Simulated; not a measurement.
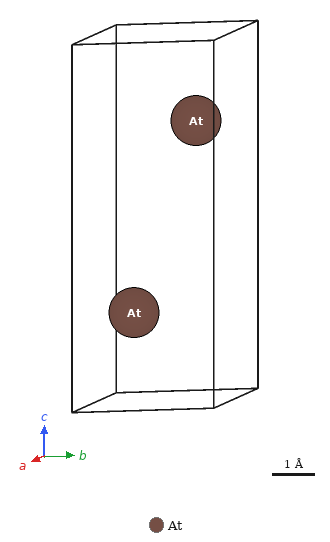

Figure 1. The input geometry (ball-and-stick view of the cell of the calculation, seen slightly off an axis). Near neighbours in the crystal (not all of them lie inside the picture): At has 6 At at 3.48 Å.

## Run report: At, geometry relaxation

The run: geometry relaxation of At (P6₃/mmc, 2 atoms in the cell). Method and program: DFT r2SCAN, scalar-relativistic, plane waves, PAW, no spin polarisation.

The structure was made by a generator; it need not be a known phase. It belongs to a series of runs on one base structure; here: volume 46.630 Å³/atom.

## Log
```
Warning: basis.ecutwfc = 600 eV is below the records' recommended 620 eV, and the density's cutoff is lower with it unless basis.ecutrho_ratio is high enough to keep the records' density cutoff: compare with a run at a higher cutoff
Engine: dft, x86_64-unknown-linux-gnu
Pseudopotentials: kind: paw
Pseudopotential: At, paw, valence charge 25, recommended cutoff 620 eV (normal), At.paw
Functional definition: r2SCAN
  parameter k0 = 0.174
  parameter k1 = 0.065
  parameter a1 = 4.9479
  exchange = r2scan_x(k0 = k0, k1 = k1, a1 = a1)
  correlation = r2scan_c
Crystal: 2 atoms, lattice volume = 93.260 Å³
Basis set: ecut = 600 eV, 3065 PW (Γ), exchange–correlation on 128×128×320 points (64 copies of the dense FFT grid, shifted against one another)
Bands: 30, of which v1, the nominal top of the filled ones, is band 25 counted from 1 (24 counted from 0)
Symmetry: 24 space group operations
Space group: P63/mmc (ITA 194), of the structure as read, at distance tolerance 4.5e-5 Å
k-points: 96 of 1176
Non-local potential: At, projectors of the file, l = 0: 3, l = 1: 3, l = 2: 3, l = 3: 2
PAW form: soft (Blöchl's): semilocal exchange-correlation on the pseudo side does not see the compensation charge
PAW frozen core: At, regenerated for the run's functional (the file was generated under x = pbe(κ = 0.804, μ = 0.2195149727645171), c = pbe(β = 0.06672455060314922))
PAW one-centre angular grid: At, 590 points (default); XC on 160 Gauss nodes
Initial density: superposition of atomic densities (chi_scale 0.1, normalization cell)
Initial wavefunctions: pseudopotential atomic-orbital guess
Functional: x = r2scan, c = r2scan; τ floored in thin density (d = 2e-4 eV/Å³)
iter 1 solved again at ethr=2.89e-4 eV; its pass at ethr=3.10e-3 eV (dr2=1.45e-1 eV) is discarded
SCF iter   1: F=—  HF=-35532.066309 eV  |F-HF|=—  |Δ(HF+E_count)|=         —  Δρ=1.10e-2  dr2=1.42e-1  dr2_τ=6.69e-3  ethr=2.89e-4  ⟨swp⟩=1.5  Hψ=15888  notcnv=0
preconditioner: auto → LDOS  [metal: Δε(μ)=0.009 eV  Ē_g=11.863 eV  σ=0.050 eV  W_gap=0.10  n_scr=24 (ndim 8)  ℏωp=14.4 eV  f_vac=0.248  D(μ)=2.60/eV (n_scr^D=24)  β→1.0]
SCF iter   2: F=—  HF=-35532.020063 eV  |F-HF|=—  |Δ(HF+E_count)|=   4.62e-2  Δρ=3.43e-3  dr2=6.69e-3  dr2_τ=2.32e-3  ethr=2.85e-4  ⟨swp⟩=4.0  Hψ=5776  notcnv=0
SCF iter   3: F=—  HF=-35532.023394 eV  |F-HF|=—  |Δ(HF+E_count)|=   3.33e-3  Δρ=1.04e-3  dr2=7.68e-4  dr2_τ=9.86e-5  ethr=1.34e-5  ⟨swp⟩=2.8  Hψ=6194  notcnv=0  defer=1
SCF iter   4: F=—  HF=-35532.023412 eV  |F-HF|=—  |Δ(HF+E_count)|=   1.77e-5  Δρ=3.63e-4  dr2=6.09e-5  dr2_τ=1.04e-5  ethr=1.54e-6  ⟨swp⟩=2.4  Hψ=4695  notcnv=0  defer=1
SCF iter   5: F=—  HF=-35532.023052 eV  |F-HF|=—  |Δ(HF+E_count)|=   3.60e-4  Δρ=8.78e-5  dr2=6.04e-6  dr2_τ=7.63e-7  ethr=1.22e-7  ⟨swp⟩=2.0  Hψ=5143  notcnv=0  defer=1
SCF iter   6: F=—  HF=-35532.023053 eV  |F-HF|=—  |Δ(HF+E_count)|=   8.88e-7  Δρ=1.33e-5  dr2=1.54e-7  dr2_τ=1.07e-8  ethr=1.21e-8  ⟨swp⟩=2.0  Hψ=4494  notcnv=0  defer=1
SCF iter   7: F=-35532.023053 eV  HF=-35532.023053 eV  |F-HF|=3.05e-9  |Δ(HF+E_count)|=   1.73e-7  Δρ=1.88e-6  dr2=1.77e-9  dr2_τ=5.14e-10  ethr=2.00e-10  ⟨swp⟩=7.3  Hψ=12546  notcnv=0
SCF 1 converged in 7 iterations: F = -35532.023053 eV  dr2 = 1.77e-9
  greatest PAW one-centre occupation: 1.000 electrons in one spin orbital (limit 2), on the At atom at site 1 (counted from 0), in its partial waves of l = 0
relax step   1: F+E_penalty+E_count = -35532.02305272 eV  Δ(F+E_penalty+E_count) = +0.000e0 eV  max|allowed force component| = 2.313e-18 eV/Å  Δτ_max = 0.0000 Å  P = +0.699 GPa  Ω = 93.260 Å³  fix = [volume]  reactions: volume +0.699 GPa  (7 SCF iters, dr2 threshold 1.00e-7 eV, accepted)
Basis set: ecut = 600 eV, 3077 PW (Γ), exchange–correlation on 128×128×320 points (64 copies of the dense FFT grid, shifted against one another)
Initial density: handed on by an earlier stage of this run
Initial wavefunctions: those handed on with the density
iter 1 solved again at ethr=9.95e-7 eV; its pass at ethr=3.10e-3 eV (dr2=4.97e-4 eV) is discarded
SCF iter   1: F=—  HF=-35532.006352 eV  |F-HF|=—  |Δ(HF+E_count)|=         —  Δρ=4.78e-4  dr2=3.92e-4  dr2_τ=1.19e-1  ethr=9.95e-7  ⟨swp⟩=3.0  Hψ=18255  notcnv=0
preconditioner: auto → LDOS  [metal: Δε(μ)=0.009 eV  Ē_g=11.891 eV  σ=0.050 eV  W_gap=0.10  n_scr=24 (ndim 8)  ℏωp=14.4 eV  f_vac=0.236  D(μ)=2.61/eV (n_scr^D=24)  β→1.0]
SCF iter   2: F=—  HF=-35532.035612 eV  |F-HF|=—  |Δ(HF+E_count)|=   2.93e-2  Δρ=3.11e-4  dr2=5.24e-5  dr2_τ=1.02e-5  ethr=7.85e-7  ⟨swp⟩=3.0  Hψ=6229  notcnv=0
SCF iter   3: F=—  HF=-35532.035277 eV  |F-HF|=—  |Δ(HF+E_count)|=   3.35e-4  Δρ=7.41e-5  dr2=2.40e-6  dr2_τ=6.50e-7  ethr=1.05e-7  ⟨swp⟩=2.3  Hψ=4083  notcnv=0
SCF iter   4: F=—  HF=-35532.035279 eV  |F-HF|=—  |Δ(HF+E_count)|=   1.82e-6  Δρ=2.54e-5  dr2=2.95e-7  dr2_τ=7.21e-8  ethr=4.00e-10  ⟨swp⟩=8.8  Hψ=15018  notcnv=0
SCF iter   5: F=-35532.035279 eV  HF=-35532.035279 eV  |F-HF|=4.88e-8  |Δ(HF+E_count)|=   2.64e-7  Δρ=1.10e-5  dr2=8.94e-8  dr2_τ=8.90e-9  ethr=4.00e-10  ⟨swp⟩=5.9  Hψ=12494  notcnv=0
SCF 2 converged in 5 iterations: F = -35532.035279 eV  dr2 = 8.94e-8
relax step   2: F+E_penalty+E_count = -35532.03527907 eV  Δ(F+E_penalty+E_count) = -1.223e-2 eV  max|allowed force component| = 5.204e-18 eV/Å  Δτ_max = 0.0000 Å  P = +0.074 GPa  Ω = 93.260 Å³  energy of the carried Pulay correction = -1.179e-5 eV  fix = [volume]  reactions: volume +0.074 GPa  (5 SCF iters, dr2 threshold 2.00e-7 eV, accepted)
Initial wavefunctions: pseudopotential atomic-orbital guess (no wavefunctions were taken with the density)
iter 1 solved again at ethr=5.50e-8 eV; its pass at ethr=3.10e-3 eV (dr2=2.75e-5 eV) is discarded
SCF iter   1: F=—  HF=-35532.035245 eV  |F-HF|=—  |Δ(HF+E_count)|=         —  Δρ=2.61e-5  dr2=1.42e-7  dr2_τ=1.61e-6  ethr=5.50e-8  ⟨swp⟩=5.3  Hψ=22878  notcnv=0
preconditioner: auto → LDOS  [metal: Δε(μ)=0.010 eV  Ē_g=11.899 eV  σ=0.050 eV  W_gap=0.11  n_scr=24 (ndim 8)  ℏωp=14.4 eV  f_vac=0.234  D(μ)=2.59/eV (n_scr^D=24)  β→1.0]
SCF iter   2: F=—  HF=-35532.035245 eV  |F-HF|=—  |Δ(HF+E_count)|=   1.79e-7  Δρ=6.23e-6  dr2=1.71e-8  dr2_τ=4.42e-9  ethr=2.85e-10  ⟨swp⟩=2.1  Hψ=5264  notcnv=0
SCF iter   3: F=—  HF=-35532.035245 eV  |F-HF|=—  |Δ(HF+E_count)|=   2.56e-9  Δρ=1.85e-6  dr2=2.66e-9  dr2_τ=2.59e-10  ethr=3.43e-11  ⟨swp⟩=2.0  Hψ=5157  notcnv=0
SCF iter   4: F=-35532.035245 eV  HF=-35532.035245 eV  |F-HF|=7.28e-11  |Δ(HF+E_count)|=  1.96e-10  Δρ=6.10e-7  dr2=2.58e-10  dr2_τ=3.56e-11  ethr=2.56e-12  ⟨swp⟩=7.3  Hψ=12390  notcnv=0
SCF 3 converged in 4 iterations: F = -35532.035245 eV  dr2 = 2.58e-10
relax step   3: F+E_penalty+E_count = -35532.03524474 eV  Δ(F+E_penalty+E_count) = +3.434e-5 eV  max|allowed force component| = 5.204e-18 eV/Å  Δτ_max = 0.0000 Å  P = +0.077 GPa  Ω = 93.260 Å³  fix = [volume]  reactions: volume +0.077 GPa  stress off target by 3.83e-1 GPa on what of the cell is left free  SCF on the basis re-selected at this cell (its energy is not comparable with the rows above)  (4 SCF iters)
```

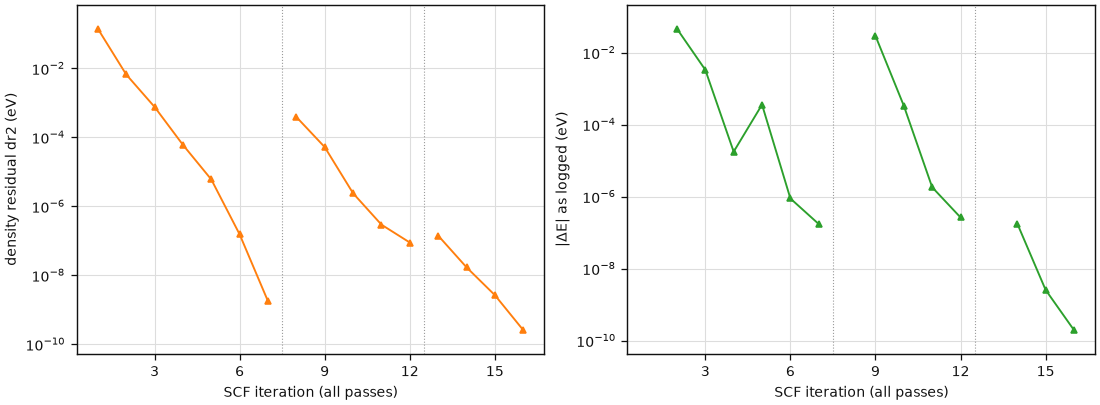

Figure 2. Convergence of the self-consistent field: density residual dr2 and size of the energy change against the SCF iteration. The dotted lines part the SCF passes of the relaxation: geometry steps, rejected trials and re-solves on a re-selected basis. The passes take 7, 5 and 4 iterations.

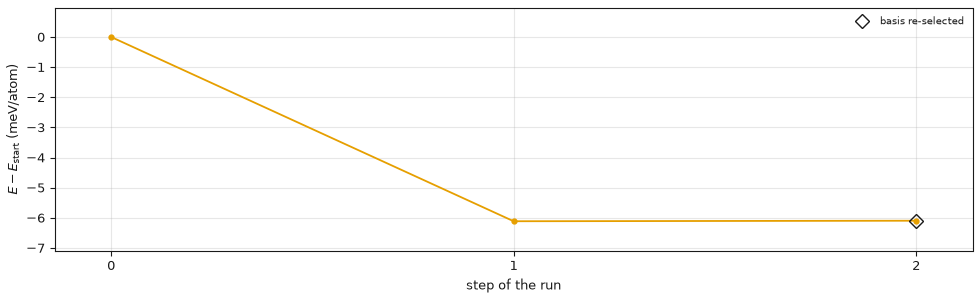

Figure 3. Progress of the relaxation, step by step (the first geometry is step 0 here and step 1 in the log).

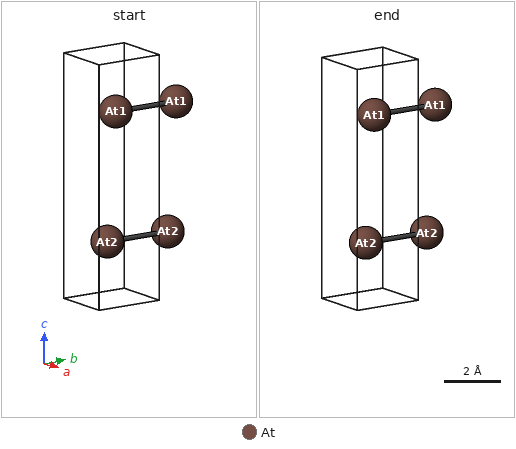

Figure 4. Before (left) and after (right) the relaxation, at one scale (ball-and-stick view of the cell of the calculation, repeated 1 × 2 × 1, seen slightly off an axis). No atom moves by more than 0.005 Å relative to the cell. The drawn cell changes at constant volume: a = b 3.476 → 3.509 Å (+0.9 %), c 8.910 → 8.746 Å (−1.8 %). Among the contacts that change: At1–At1 3.476 → 3.509 Å. The space group stays P6_3/mmc (No. 194). After 1 geometry step the energy has fallen by 6.1 meV per atom. All forces vanish by symmetry, so only the cell relaxes. The pressure goes from 0.70 to 0.08 GPa. A last SCF at the same geometry on a re-selected plane-wave basis shifts the energy by +0.0 meV per atom. (Atoms are counted from 1 in the order of the input.)

```
basis re-selected at this cell: Δ(F+E_penalty+E_count) = +3.434e-5 eV, ΔP = +0.003 GPa vs the last step (what re-selecting the basis moved, of the pressure what is left beyond the Pulay correction that the steps carried, after the strain that the cell walked since its last selection, with what the two solves' SCF thresholds leave and, on support functions, any second-order correction that the steps lacked; it is no measure of the basis error at this ecutwfc). This SCF's stress stands 3.83e-1 GPa from its target on what of the cell is left free (relax.cell.stress_tol is 4.00e-1 GPa) and its largest allowed force component is 5.20e-18 eV/Å (relax.f_tol is 4.00e-2 eV/Å): within both
SCF converged after 4 iterations
Free energy (F): -35532.035245 eV
Harris-Foulkes:  -35532.035245 eV  (|F-HF|=7.28e-11)
Internal energy: -35532.032003 eV  (E = F + TS)
E sigma→0 (E₀):  -35532.033624 eV
Entropy (-TS):   -0.003242 eV (-1.621 meV/atom)
Fermi energy:    6.976645 eV
--- Per-component energies (eV) ---
  E_band       = -2552.245602
  E_kinetic    = 1745.119559
  E_local      = -16960.183591  (includes V_loc(G=0)·N_el)
  E_nonlocal   = 4018.565468
  E_hartree    = 5579.750849
  E_xc         = -487.022659
  E_vxc        = -665.885632  (∫ρ·V_xc dr)
  E_paw        = -22484.866760  (= ΣΔE_a)
  E_vpaw       = -1901.104551  (= ΣTr[D̂ρ^β])
  E_aug_tail   = -0.000108  (compensation charges beyond the density's cutoff)
  E_vtau       = 51.739933  (kinetic-family band-sum trace: ∫τ·v_τ [+ j·A + Jᵃ·Aᵃ] dr)
  E_ewald      = -6943.353558
  E_core_change = -0.041202  (= ΣΔE_core)
  E_smearing   = -0.003242  (= −TS)
  E_closure    = -0.000000  (closes the sum)
  Σ components = -35532.035245   (vs F -35532.035245, Δ=0.00e0)
--- Forces (eV/Å), atoms counted from 1 ---
  atom   1  At     0.00000000     0.00000000     0.00000000
  atom   2  At    -0.00000000    -0.00000000    -0.00000000
  max |Σ_I F_I| component: 5.78e-19 eV/Å
--- Stress (GPa, compression-positive) ---
        0.268994      -0.000000      -0.000000
       -0.000000       0.268994      -0.000000
       -0.000000      -0.000000      -0.305771
  P = ⅓ Tr σ = 0.0774 GPa (0.774 kbar)
--- Band table (eV; the first three rows and the last of 96) ---
  k-point 0: bands = ["-177.6057", "-177.6057", "-107.3309", "-107.3309", "-107.3309", "-107.3309", "-107.1171", "-107.1171", "-28.6563", "-28.6563", "-28.6563", "-28.6563", "-28.4398", "-28.4398", "-28.4396", "-28.4396", "-28.4057", "-28.4050", "-9.0429", "-8.9459", "3.2395", "4.8295", "8.8375", "8.8375", "8.8995", "8.8995", "11.0311", "15.0793", "15.4922", "17.0713"]
  k-point 1: bands = ["-177.6057", "-177.6057", "-107.3309", "-107.3309", "-107.3309", "-107.3309", "-107.1171", "-107.1171", "-28.6563", "-28.6563", "-28.6563", "-28.6563", "-28.4398", "-28.4398", "-28.4396", "-28.4396", "-28.4056", "-28.4051", "-9.0365", "-8.9526", "3.3213", "4.6831", "8.8416", "8.8416", "8.8953", "8.8953", "11.3279", "15.0315", "15.4777", "16.3246"]
  k-point 2: bands = ["-177.6057", "-177.6057", "-107.3309", "-107.3309", "-107.3309", "-107.3309", "-107.1171", "-107.1171", "-28.6563", "-28.6563", "-28.6563", "-28.6563", "-28.4398", "-28.4398", "-28.4397", "-28.4397", "-28.4055", "-28.4052", "-9.0191", "-8.9706", "3.5569", "4.3271", "8.8529", "8.8529", "8.8839", "8.8839", "12.1306", "14.4882", "15.4418", "15.5034"]
  k-point 95: bands = ["-177.6057", "-177.6057", "-107.3312", "-107.3312", "-107.3312", "-107.3312", "-107.1171", "-107.1171", "-28.6348", "-28.6348", "-28.6252", "-28.6252", "-28.4531", "-28.4531", "-28.4506", "-28.4506", "-28.3754", "-28.3754", "-7.3587", "-7.3587", "3.0324", "3.0324", "3.8276", "3.8276", "6.1209", "6.1209", "13.4484", "13.4484", "14.2561", "14.2561"]
--- Relaxed structure (2 steps of the walk, 2 accepted, 1 SCFs on fresh bases) ---
  F+E_penalty+E_count = -35532.03524474 eV   max|allowed force component| = 5.204e-18 eV/Å   (the final SCF, on the basis selected at the relaxed cell)
  cell:  # Å, volume = 93.2600 Å³
    - [3.5089343783357054, -2.9137012543586085e-11, 5.949057740494388e-19]
    - [-1.7544671891426196, 3.038826311865846, -2.9745288702044133e-19]
    - [1.5247274690256415e-18, 0.0, 8.746100828480136]
  atoms:
    - { symbol: At, position: [0.3333333333333333, 0.6666666666666665, 0.7500000000000001] }
    - { symbol: At, position: [0.6666666666666666, 0.3333333333333333, 0.25] }
```

This output came from the following input.

## Input
```yaml
crystal:
  lattice:
    - [3.4764846067, 0.0, 0.0]
    - [-1.7382423033, 3.0107239853, 0.0]
    - [0.0, 0.0, 8.9101363724]
  atoms:
    - { symbol: At, position: [0.3333333333, 0.6666666667, 0.75] }
    - { symbol: At, position: [0.6666666667, 0.3333333333, 0.25] }
basis:
  ecutwfc: 600
  ecutrho_ratio: 5
kpoints:
  mp_grid: { grid: [14, 14, 6] }
hamiltonian:
  xc: r2scan
scf:
  occupations: { method: gaussian, width: 0.05 }
output:
  forces: true
  stress: true
  eigenvalues: true
relax:
  f_tol: 0.04
  max_steps: 40
  cell: { stress_tol: 0.4, fix: [volume] }
```

## Summary

- outcome: converged
- space group (tolerance 0.01 Å): P6₃/mmc (194)
- electrons treated: 50
- free energy: −35532.0352 eV
- Fermi energy: 6.977 eV
- gap on the k-point mesh: none (metallic)
- pressure: 0.08 GPa
- final volume: 93.26 Å³
- largest force (length of the vector) at the end: under 0.001 eV/Å
- final cell: a = 3.509 Å, b = 3.509 Å, c = 8.746 Å, α = 90.00°, β = 90.00°, γ = 120.00°
- hardware: 2 threads of an x86-64 CPU, shared host
- wall time: 1.7 min (CPU time 3.3 min)
- peak memory: 0.96 GiB

## Notes

The program warns: the cutoff is below the recommended one. Spin–orbit coupling is left out, which matters for At.
